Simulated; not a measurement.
# SnO2: a trial structure relaxed

Aim: relax a trial structure of SnO2 and see where it ends.

Method: DFT PBE, scalar-relativistic, plane waves, PAW.

3 further runs of the same task are left out: 2 that didn't finish, 1 set aside as unsound or not needed.

## Step 1: Starting point

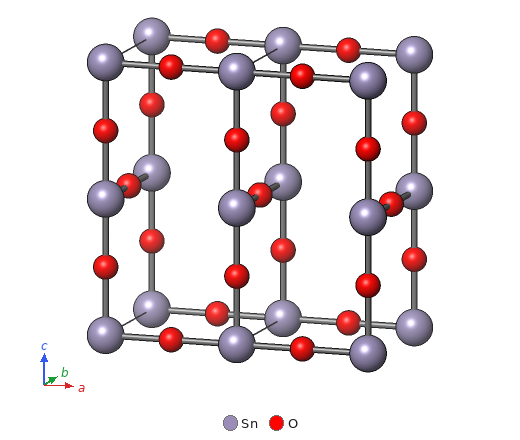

Start, viewed slightly off an axis; tin purple, oxygen red. 2×1×1 cells are drawn. Atoms on the faces are drawn again on the opposite ones.

Coordinates:

```xyz
6
Lattice="4.2840 0.0000 0.0000 0.0000 4.2840 0.0000 0.0000 0.0000 8.5680" Properties=species:S:1:pos:R:3 pbc="T T T"
Sn    0.0000    0.0000    0.0000
Sn    0.0000    0.0000    4.2840
O     2.1420    0.0000    0.0000
O     0.0000    2.1420    4.2840
O     0.0000    0.0000    2.1420
O     0.0000    0.0000    6.4260
```

The cell is invented: ordered vacancies on the anion sites of rhenium trioxide (P4_2/mmc, No. 131). The dimensions are guesses.

## Step 2: Probe: one point on a coarse mesh

input.yaml reads:

```yaml
crystal:
  lattice:
    - [4.284, 0.0, 0.0]
    - [0.0, 4.284, 0.0]
    - [0.0, 0.0, 8.568]
  atoms:
    - { symbol: Sn, position: [0.0, 0.0, 0.0] }
    - { symbol: Sn, position: [0.0, 0.0, 0.5] }
    - { symbol: O, position: [0.5, 0.0, 0.0] }
    - { symbol: O, position: [0.0, 0.5, 0.5] }
    - { symbol: O, position: [0.0, 0.0, 0.25] }
    - { symbol: O, position: [0.0, 0.0, 0.75] }
basis:
  ecutwfc: 420
kpoints:
  mp_grid: { grid: [4, 4, 2] }
hamiltonian:
  xc: pbe
scf:
  occupations: { method: gaussian, width: 0.1 }
  lower_state_search: "off"
output:
  forces: true
  stress: true
  eigenvalues: true
```

The run is started by

```console
$ dft run input.yaml --threads 1 --pin off --max-ram 2048MiB --backend cpu --events-out ev --progress --plain --runs-dir out
```

Standard output, shortened:

```text
[...]
SCF converged after 8 iterations
Free energy (F): -14310.852297 eV
[...]
E sigma→0 (E₀):  -14310.841710 eV
Entropy (-TS):   -0.021173 eV (-3.529 meV/atom)
Fermi energy:    0.948454 eV
[...]
--- Forces (eV/Å), atoms counted from 1 ---
  atom   1  Sn     0.00000000     0.00000000     0.00000000
  atom   2  Sn    -0.00000000    -0.00000000     0.00000000
  atom   3  O      0.00000000     0.00000000     0.00000000
  atom   4  O      0.00000000     0.00000000     0.00000000
  atom   5  O      0.00000000     0.00000000     0.00000000
  atom   6  O      0.00000000     0.00000000     0.00000000
[...]
--- Stress (GPa, compression-positive) ---
       -8.261994       0.000000       0.000000
        0.000000      -8.261994       0.000000
        0.000000       0.000000     -18.748896
  P = ⅓ Tr σ = -11.7576 GPa (-117.576 kbar)
--- Band table (eV; the first three rows and the last of 12) ---
[...]
```

It took 4.4 s on 1 thread of Arm Neoverse V2, shared host; peak memory 0.37 GiB.

The probe gives pressure -11.8 GPa, largest force 0.00 eV/Å, gap on this mesh none (metal). A guess like this is first relaxed loosely on the coarse mesh.

## Step 3: Rough relaxation on the coarse mesh

input.yaml, as its differences from that of step 2:

```diff
@@ -25 +25,6 @@
   eigenvalues: true
+relax:
+  adjacent_minimum: "off"
+  f_tol: 0.04
+  max_steps: 70
+  cell: { stress_tol: 0.4 }
```

The run is started by

```console
$ dft run input.yaml --threads 1 --pin off --max-ram 2048MiB --backend cpu --events-out ev --progress --plain --runs-dir out
```

Standard output:

```text
Warning: RAYON_NUM_THREADS=1 ignored (pool sized by the plan → 1); use --threads N
Engine: dft, aarch64-unknown-linux-gnu
Pseudopotentials: kind: paw
Pseudopotential: Sn, paw, valence charge 14, recommended cutoff 420 eV (normal), Sn.paw
Pseudopotential: O, paw, valence charge 6, recommended cutoff 420 eV (normal), O.paw
Functional definition: PBE
  parameter kappa = 0.804
  parameter beta = 0.06672455060314922
  exchange = pbe_x(kappa = kappa, mu = beta*pi^2/3)
  correlation = pbe_c(beta = beta)
Crystal: 6 atoms, lattice volume = 157.246 Å³
Basis set: ecut = 420 eV, 3061 PW (Γ), exchange–correlation on 60×60×120 points (8 copies of the dense FFT grid, shifted against one another)
Bands: 32, of which v1, the nominal top of the filled ones, is band 26 counted from 1 (25 counted from 0)
Symmetry: 16 space group operations
Space group: P42/mmc (ITA 131), of the structure as read, at distance tolerance 5.4e-5 Å
k-points: 12 of 32
Non-local potential: Sn, projectors of the file, l = 0: 2, l = 1: 2, l = 2: 2, l = 3: 2
Non-local potential: O, projectors of the file, l = 0: 2, l = 1: 2, l = 2: 1
PAW form: soft (Blöchl's): semilocal exchange-correlation on the pseudo side does not see the compensation charge
PAW one-centre angular grid: Sn, 590 points (default); XC on 64 Gauss nodes
PAW one-centre angular grid: O, 110 points (default); XC on 64 Gauss nodes
Initial density: superposition of atomic densities (neutral atoms: chi_scale 0, normalization atom), corrected by the library's trained network
Initial wavefunctions: pseudopotential atomic-orbital guess
Functional: x = pbe(κ = 0.804, μ = 0.2195149727645171), c = pbe(β = 0.06672455060314922)
SCF iter   1: F=—  HF=-14310.863213 eV  |F-HF|=—  |Δ(HF+E_count)|=         —  Δρ=6.51e-3  dr2=4.12e-2  ethr=1.77e-3  ⟨swp⟩=6.1  Hψ=1768  notcnv=0
preconditioner: auto → LDOS  [metal: Δε(μ)=0.008 eV  Ē_g=15.539 eV  σ=0.100 eV  W_gap=0.04  n_scr=38 (ndim 8)  ℏωp=21.4 eV  f_vac=0.313  D(μ)=4.27/eV (n_scr^D=38)  β→1.0]
SCF iter   2: F=—  HF=-14310.859393 eV  |F-HF|=—  |Δ(HF+E_count)|=   3.82e-3  Δρ=4.43e-3  dr2=4.06e-2  ethr=7.91e-5  ⟨swp⟩=2.1  Hψ=710  notcnv=0  defer=17
SCF iter   3: F=—  HF=-14310.851930 eV  |F-HF|=—  |Δ(HF+E_count)|=   7.46e-3  Δρ=1.60e-3  dr2=3.74e-3  ethr=7.80e-5  ⟨swp⟩=2.0  Hψ=548  notcnv=0  defer=17
SCF iter   4: F=—  HF=-14310.852127 eV  |F-HF|=—  |Δ(HF+E_count)|=   1.97e-4  Δρ=9.37e-4  dr2=1.57e-3  ethr=7.19e-6  ⟨swp⟩=2.9  Hψ=726  notcnv=0  defer=17
SCF iter   5: F=—  HF=-14310.852510 eV  |F-HF|=—  |Δ(HF+E_count)|=   3.83e-4  Δρ=4.92e-4  dr2=4.47e-4  ethr=3.02e-6  ⟨swp⟩=1.0  Hψ=367  notcnv=0  defer=17
SCF iter   6: F=—  HF=-14310.852532 eV  |F-HF|=—  |Δ(HF+E_count)|=   2.20e-5  Δρ=1.04e-4  dr2=1.90e-5  ethr=8.59e-7  ⟨swp⟩=2.4  Hψ=664  notcnv=0  defer=17
SCF iter   7: F=—  HF=-14310.852296 eV  |F-HF|=—  |Δ(HF+E_count)|=   2.36e-4  Δρ=1.99e-5  dr2=5.94e-7  ethr=3.65e-8  ⟨swp⟩=2.4  Hψ=503  notcnv=0  defer=17
SCF iter   8: F=-14310.852297 eV  HF=-14310.852297 eV  |F-HF|=5.31e-10  |Δ(HF+E_count)|=   3.21e-7  Δρ=3.47e-6  dr2=1.49e-8  ethr=1.92e-10  ⟨swp⟩=10.3  Hψ=1719  notcnv=0
SCF 1 converged in 8 iterations: F = -14310.852297 eV  dr2 = 1.49e-8
relax step   1: F+E_penalty+E_count = -14310.85229670 eV  Δ(F+E_penalty+E_count) = +0.000e0 eV  max|allowed force component| = 4.163e-17 eV/Å  Δτ_max = 0.0000 Å  P = -11.758 GPa  Ω = 157.246 Å³  (8 SCF iters, dr2 threshold 1.00e-7 eV, accepted)
Crystal: 6 atoms, lattice volume = 140.838 Å³
Basis set: ecut = 420 eV, 2731 PW (Γ), exchange–correlation on 60×60×120 points (8 copies of the dense FFT grid, shifted against one another)
Initial density: handed on by an earlier stage of this run
Initial wavefunctions: those handed on with the density
iter 1 solved again at ethr=7.56e-4 eV; its pass at ethr=3.10e-3 eV (dr2=3.93e-1 eV) is discarded
SCF iter   1: F=—  HF=-14312.114129 eV  |F-HF|=—  |Δ(HF+E_count)|=         —  Δρ=1.59e-2  dr2=3.95e-1  ethr=7.56e-4  ⟨swp⟩=1.0  Hψ=1962  notcnv=0
preconditioner: auto → LDOS  [insulator: Δε(μ)=0.686 eV  Ē_g=16.282 eV  σ=0.100 eV  W_gap=0.56  n_scr=36 (ndim 8)  ℏωp=22.6 eV  f_vac=0.271  D(μ)=4.73/eV (n_scr^D=38)  ε∞_Penn≈2.9  β→1.0]
SCF iter   2: F=—  HF=-14312.021634 eV  |F-HF|=—  |Δ(HF+E_count)|=   9.25e-2  Δρ=5.38e-3  dr2=1.46e-2  ethr=7.56e-4  ⟨swp⟩=2.8  Hψ=656  notcnv=0
SCF iter   3: F=—  HF=-14312.030943 eV  |F-HF|=—  |Δ(HF+E_count)|=   9.31e-3  Δρ=1.32e-3  dr2=1.88e-3  ethr=2.81e-5  ⟨swp⟩=2.0  Hψ=775  notcnv=0  defer=1
SCF iter   4: F=—  HF=-14312.030930 eV  |F-HF|=—  |Δ(HF+E_count)|=   1.26e-5  Δρ=5.47e-4  dr2=3.92e-4  ethr=3.62e-6  ⟨swp⟩=2.0  Hψ=682  notcnv=0  defer=1
SCF iter   5: F=—  HF=-14312.030873 eV  |F-HF|=—  |Δ(HF+E_count)|=   5.67e-5  Δρ=2.43e-4  dr2=8.13e-5  ethr=7.54e-7  ⟨swp⟩=2.2  Hψ=511  notcnv=0  defer=1
SCF iter   6: F=—  HF=-14312.030906 eV  |F-HF|=—  |Δ(HF+E_count)|=   3.24e-5  Δρ=1.27e-4  dr2=2.93e-5  ethr=1.56e-7  ⟨swp⟩=1.8  Hψ=394  notcnv=0  defer=1
SCF iter   7: F=—  HF=-14312.030905 eV  |F-HF|=—  |Δ(HF+E_count)|=   5.79e-7  Δρ=3.42e-5  dr2=9.80e-7  ethr=5.64e-8  ⟨swp⟩=2.1  Hψ=480  notcnv=0  defer=1
SCF iter   8: F=-14312.030905 eV  HF=-14312.030905 eV  |F-HF|=1.95e-8  |Δ(HF+E_count)|=   2.27e-7  Δρ=3.15e-6  dr2=1.16e-8  ethr=1.15e-9  ⟨swp⟩=7.1  Hψ=1656  notcnv=0
SCF 2 converged in 8 iterations: F = -14312.030905 eV  dr2 = 1.16e-8
relax step   2: F+E_penalty+E_count = -14312.03090539 eV  Δ(F+E_penalty+E_count) = -1.179e0 eV  max|allowed force component| = 8.327e-17 eV/Å  Δτ_max = 0.0000 Å  P = -7.869 GPa  Ω = 140.838 Å³  energy of the carried Pulay correction = +4.055e-2 eV  (8 SCF iters, dr2 threshold 6.00e-7 eV, accepted)
Crystal: 6 atoms, lattice volume = 122.346 Å³
Basis set: ecut = 420 eV, 2401 PW (Γ), exchange–correlation on 60×60×120 points (8 copies of the dense FFT grid, shifted against one another)
iter 1 solved again at ethr=1.38e-3 eV; its pass at ethr=3.10e-3 eV (dr2=7.20e-1 eV) is discarded
SCF iter   1: F=—  HF=-14312.762168 eV  |F-HF|=—  |Δ(HF+E_count)|=         —  Δρ=2.36e-2  dr2=7.23e-1  ethr=1.38e-3  ⟨swp⟩=1.1  Hψ=2248  notcnv=0
preconditioner: auto → LDOS  [insulator: Δε(μ)=0.791 eV  Ē_g=17.055 eV  σ=0.100 eV  W_gap=0.85  n_scr=28 (ndim 8)  ℏωp=24.2 eV  f_vac=0.231  D(μ)=1.50/eV (n_scr^D=2)  ε∞_Penn≈3.0  β→1.0]
SCF iter   2: F=—  HF=-14312.899543 eV  |F-HF|=—  |Δ(HF+E_count)|=   1.37e-1  Δρ=3.55e-2  dr2=1.42e0  ethr=1.38e-3  ⟨swp⟩=3.2  Hψ=770  notcnv=0
SCF iter   3: F=—  HF=-14312.593108 eV  |F-HF|=—  |Δ(HF+E_count)|=   3.06e-1  Δρ=7.56e-3  dr2=5.40e-2  ethr=1.38e-3  ⟨swp⟩=3.0  Hψ=691  notcnv=0  defer=19
SCF iter   4: F=—  HF=-14312.582188 eV  |F-HF|=—  |Δ(HF+E_count)|=   1.09e-2  Δρ=1.12e-3  dr2=1.08e-3  ethr=1.04e-4  ⟨swp⟩=2.0  Hψ=574  notcnv=0  defer=19
SCF iter   5: F=—  HF=-14312.582297 eV  |F-HF|=—  |Δ(HF+E_count)|=   1.10e-4  Δρ=3.94e-4  dr2=1.72e-4  ethr=2.09e-6  ⟨swp⟩=2.2  Hψ=642  notcnv=0  defer=19
SCF iter   6: F=—  HF=-14312.582760 eV  |F-HF|=—  |Δ(HF+E_count)|=   4.62e-4  Δρ=8.36e-5  dr2=7.04e-6  ethr=3.31e-7  ⟨swp⟩=3.0  Hψ=690  notcnv=0  defer=19
SCF iter   7: F=-14312.582758 eV  HF=-14312.582758 eV  |F-HF|=4.38e-8  |Δ(HF+E_count)|=   1.32e-6  Δρ=1.59e-5  dr2=1.78e-7  ethr=1.15e-9  ⟨swp⟩=10.0  Hψ=2226  notcnv=0
SCF 3 converged in 7 iterations: F = -14312.582758 eV  dr2 = 1.78e-7
relax step   3: F+E_penalty+E_count = -14312.58275815 eV  Δ(F+E_penalty+E_count) = -5.519e-1 eV  max|allowed force component| = 4.626e-17 eV/Å  Δτ_max = 0.0000 Å  P = +1.196 GPa  Ω = 122.346 Å³  energy of the carried Pulay correction = +9.209e-2 eV  (7 SCF iters, dr2 threshold 6.00e-7 eV, accepted)
[... 11 lines left out ...]
relax step   4: F+E_penalty+E_count = -14312.60555740 eV  Δ(F+E_penalty+E_count) = -2.280e-2 eV  max|allowed force component| = 2.621e-30 eV/Å  Δτ_max = 0.0000 Å  P = -0.199 GPa  Ω = 122.307 Å³  energy of the carried Pulay correction = +9.236e-2 eV  (6 SCF iters, dr2 threshold 6.00e-7 eV, accepted)
[... 11 lines left out ...]
relax step   5: F+E_penalty+E_count = -14312.61008319 eV  Δ(F+E_penalty+E_count) = -4.526e-3 eV  max|allowed force component| = 2.776e-17 eV/Å  Δτ_max = 0.0000 Å  P = -0.038 GPa  Ω = 122.649 Å³  energy of the carried Pulay correction = +9.129e-2 eV  (6 SCF iters, dr2 threshold 6.00e-7 eV, accepted)
[... 11 lines left out ...]
relax step   6: F+E_penalty+E_count = -14312.57866683 eV  Δ(F+E_penalty+E_count) = +3.142e-2 eV  max|allowed force component| = 1.850e-17 eV/Å  Δτ_max = 0.0000 Å  P = -0.476 GPa  Ω = 122.649 Å³  stress off target by 4.81e-1 GPa  SCF on the basis re-selected at this cell (its energy is not comparable with the rows above)  (6 SCF iters)
[... 10 lines left out ...]
relax step   7: F+E_penalty+E_count = -14312.58209399 eV  Δ(F+E_penalty+E_count) = -3.427e-3 eV  max|allowed force component| = 8.789e-17 eV/Å  Δτ_max = 0.0000 Å  P = +0.130 GPa  Ω = 121.813 Å³  energy of the carried Pulay correction = +2.496e-3 eV  (5 SCF iters, dr2 threshold 5.78e-7 eV, accepted)
iter 1 solved again at ethr=7.21e-8 eV; its pass at ethr=3.10e-3 eV (dr2=3.75e-5 eV) is discarded
SCF iter   1: F=—  HF=-14312.579993 eV  |F-HF|=—  |Δ(HF+E_count)|=         —  Δρ=4.36e-5  dr2=7.53e-7  ethr=7.21e-8  ⟨swp⟩=3.8  Hψ=2877  notcnv=0
preconditioner: auto → LDOS  [insulator: Δε(μ)=0.515 eV  Ē_g=16.828 eV  σ=0.100 eV  W_gap=0.84  n_scr=28 (ndim 8)  ℏωp=24.3 eV  f_vac=0.252  D(μ)=1.48/eV (n_scr^D=2)  ε∞_Penn≈3.1  β→1.0]
SCF iter   2: F=—  HF=-14312.580279 eV  |F-HF|=—  |Δ(HF+E_count)|=   2.85e-4  Δρ=3.26e-5  dr2=9.47e-7  ethr=1.45e-9  ⟨swp⟩=3.0  Hψ=765  notcnv=0
SCF iter   3: F=—  HF=-14312.580278 eV  |F-HF|=—  |Δ(HF+E_count)|=   1.37e-7  Δρ=1.45e-5  dr2=1.55e-7  ethr=1.45e-9  ⟨swp⟩=2.1  Hψ=563  notcnv=0
SCF iter   4: F=—  HF=-14312.580278 eV  |F-HF|=—  |Δ(HF+E_count)|=   2.20e-9  Δρ=3.82e-6  dr2=1.78e-8  ethr=2.97e-10  ⟨swp⟩=2.1  Hψ=561  notcnv=0
SCF iter   5: F=-14312.580278 eV  HF=-14312.580278 eV  |F-HF|=9.39e-10  |Δ(HF+E_count)|=   2.79e-9  Δρ=1.50e-6  dr2=1.78e-9  ethr=7.38e-12  ⟨swp⟩=4.8  Hψ=1696  notcnv=0
SCF 8 converged in 5 iterations: F = -14312.580278 eV  dr2 = 1.78e-9
relax step   8: F+E_penalty+E_count = -14312.58027841 eV  Δ(F+E_penalty+E_count) = +1.816e-3 eV  max|allowed force component| = 1.110e-16 eV/Å  Δτ_max = 0.0000 Å  P = +0.107 GPa  Ω = 121.813 Å³  stress off target by 1.34e-1 GPa  SCF on the basis re-selected at this cell (its energy is not comparable with the rows above)  (5 SCF iters)
basis re-selected at this cell: Δ(F+E_penalty+E_count) = +1.816e-3 eV, ΔP = -0.023 GPa vs the last step (what re-selecting the basis moved, of the pressure what is left beyond the Pulay correction that the steps carried, after the strain that the cell walked since its last selection, with what the two solves' SCF thresholds leave and, on support functions, any second-order correction that the steps lacked; it is no measure of the basis error at this ecutwfc). This SCF's stress stands 1.34e-1 GPa from its target on what of the cell is left free (relax.cell.stress_tol is 4.00e-1 GPa) and its largest allowed force component is 1.11e-16 eV/Å (relax.f_tol is 4.00e-2 eV/Å): within both
SCF converged after 5 iterations
Free energy (F): -14312.580278 eV
Harris-Foulkes:  -14312.580278 eV  (|F-HF|=9.39e-10)
Internal energy: -14312.572872 eV  (E = F + TS)
E sigma→0 (E₀):  -14312.576575 eV
Entropy (-TS):   -0.007406 eV (-1.234 meV/atom)
Fermi energy:    3.300318 eV
--- Per-component energies (eV) ---
  E_band       = -445.766278
  E_kinetic    = 1069.669777
  E_local      = -4770.753890  (includes V_loc(G=0)·N_el)
  E_nonlocal   = 134.333000
  E_hartree    = 2280.128576
  E_xc         = -1050.087360
  E_vxc        = -556.689437  (∫ρ·V_xc dr)
  E_paw        = -8923.908741  (= ΣΔE_a)
  E_vpaw       = -882.590989  (= ΣTr[D̂ρ^β])
  E_aug_tail   = 0.009620  (compensation charges beyond the density's cutoff)
  E_ewald      = -3051.963855
  E_smearing   = -0.007406  (= −TS)
  E_closure    = 0.000000  (closes the sum)
  Σ components = -14312.580278   (vs F -14312.580278, Δ=0.00e0)
--- Forces (eV/Å), atoms counted from 1 ---
  atom   1  Sn    -0.00000000    -0.00000000    -0.00000000
  atom   2  Sn    -0.00000000    -0.00000000     0.00000000
  atom   3  O     -0.00000000     0.00000000    -0.00000000
  atom   4  O     -0.00000000    -0.00000000     0.00000000
  atom   5  O     -0.00000000     0.00000000     0.00000000
  atom   6  O      0.00000000     0.00000000    -0.00000000
  max |Σ_I F_I| component: 8.33e-17 eV/Å
--- Stress (GPa, compression-positive) ---
        0.093142       0.000000      -0.000000
        0.000000       0.093142       0.000000
       -0.000000       0.000000       0.133806
  P = ⅓ Tr σ = 0.1067 GPa (1.067 kbar)
--- Band table (eV; the first three rows and the last of 12) ---
  k-point 0: bands = ["-18.4285", "-18.2698", "-18.1993", "-17.8292", "-17.5754", "-17.5754", "-17.5679", "-17.5672", "-17.2591", "-17.2591", "-14.1606", "-13.7695", "-12.9228", "-11.3044", "-2.7659", "-1.9650", "-1.7196", "-1.7196", "1.1153", "1.1153", "1.8381", "2.0124", "2.1924", "2.1924", "2.4704", "2.4704", "2.5229", "6.0503", "9.8986", "9.8986", "10.0670", "10.0803"]
  k-point 1: bands = ["-18.3004", "-18.3004", "-18.0810", "-18.0810", "-17.5749", "-17.5749", "-17.5675", "-17.5675", "-17.2597", "-17.2597", "-14.0511", "-14.0511", "-12.0212", "-12.0212", "-2.4596", "-2.4596", "-1.7083", "-1.7083", "1.0519", "1.0519", "1.8720", "1.8720", "2.3204", "2.3204", "2.3955", "2.3955", "4.3249", "4.3249", "9.9268", "9.9268", "10.5661", "10.5661"]
  k-point 2: bands = ["-18.4054", "-18.2241", "-18.0361", "-17.8194", "-17.5796", "-17.5791", "-17.5751", "-17.5708", "-17.2716", "-17.2588", "-14.0619", "-13.7540", "-13.1061", "-11.6161", "-4.0928", "-1.8826", "-1.6869", "-0.4438", "0.4073", "1.3636", "1.4433", "2.1694", "2.2141", "2.2236", "2.4130", "2.9461", "3.7451", "6.2769", "8.2245", "9.2360", "10.4610", "10.9326"]
  k-point 11: bands = ["-18.0868", "-18.0868", "-17.7814", "-17.7814", "-17.5995", "-17.5995", "-17.5815", "-17.5815", "-17.2841", "-17.2841", "-13.5616", "-13.5616", "-13.2860", "-13.2860", "-4.4623", "-4.4623", "0.7210", "0.7210", "1.1157", "1.1157", "1.7131", "1.7131", "1.7219", "1.7219", "2.8084", "2.8084", "5.3783", "5.3783", "8.5514", "8.5514", "11.7359", "11.7359"]
--- Relaxed structure (6 steps of the walk, 6 accepted, 2 SCFs on fresh bases) ---
  F+E_penalty+E_count = -14312.58027841 eV   max|allowed force component| = 1.110e-16 eV/Å   (the final SCF, on the basis selected at the relaxed cell)
  cell:  # Å, volume = 121.8135 Å³
    - [3.945738533088243, 3.057223219737354e-34, 0.0]
    - [3.057223219737354e-34, 3.945738533088243, 0.0]
    - [0.0, 0.0, 7.824177325518111]
  atoms:
    - { symbol: Sn, position: [1.5878137200649638e-36, 1.463422783470013e-37, 7.86736088393479e-35] }
    - { symbol: Sn, position: [-4.0317297684598845e-36, 1.4634227834700093e-38, 0.5000000000000001] }
    - { symbol: O, position: [0.5, 1.4634227834697845e-38, 7.86736088393479e-35] }
    - { symbol: O, position: [3.958558629286382e-36, 0.5, 0.5000000000000001] }
    - { symbol: O, position: [4.902466324624541e-37, -2.0487918968580174e-37, 0.25000000000000006] }
    - { symbol: O, position: [-8.048825309085112e-38, -3.3658724019810285e-37, 0.7500000000000002] }
```

Run time: 28 s. Hardware: 1 thread of Arm Neoverse V2, shared host; peak memory 0.39 GiB.

Relaxation path:

| step | E - E(step 1) (eV/cell) | largest force component (eV/Å) | pressure (GPa) | volume (Å³) |
| --- | --- | --- | --- | --- |
| 1 | 0.0000 | 0.0000 | -11.76 | 157.25 |
| 2 | -1.1786 | 0.0000 | -7.87 | 140.84 |
| 3 | -1.7305 | 0.0000 | 1.20 | 122.35 |
| 4 | -1.7533 | 0.0000 | -0.20 | 122.31 |
| 5 | -1.7578 | 0.0000 | -0.04 | 122.65 |
| 6 | -1.7264 | 0.0000 | -0.48 | 122.65 |
| 7 | -1.7298 | 0.0000 | 0.13 | 121.81 |
| 8 | -1.7280 | 0.0000 | 0.11 | 121.81 |

Step 1 is the start. Steps 6, 8 each repeat the geometry before them on a plane-wave basis chosen anew, so the energy can jump there without any move.

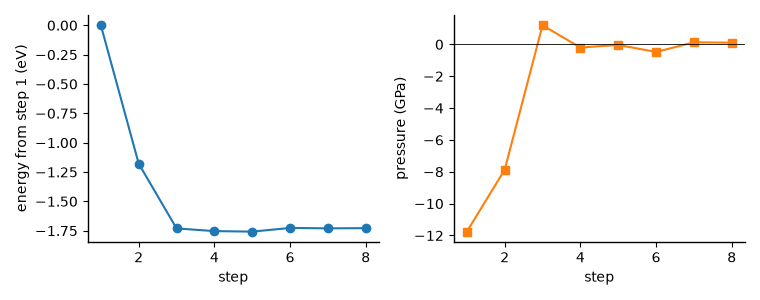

Energy and pressure along the relaxation.

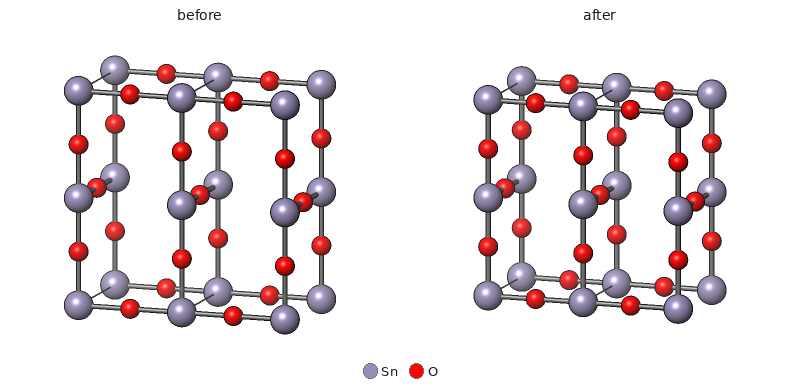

Before and after, at one scale.

|  | before | after | change |
| --- | --- | --- | --- |
| a (Å) | 4.284 | 3.946 | -7.9 % |
| b (Å) | 4.284 | 3.946 | -7.9 % |
| c (Å) | 8.568 | 7.824 | -8.7 % |
| volume (Å³/atom) | 26.21 | 20.30 | -22.5 % |
| shortest distance (Å) | 2.142 | 1.956 | -8.7 % |
| space group (0.01 Å) | P4_2/mmc | P4_2/mmc | same |

Forces and stress were held to the start's 16 operations: a distortion of lower symmetry was not tested.

(Part 1 of 2 ends here.)
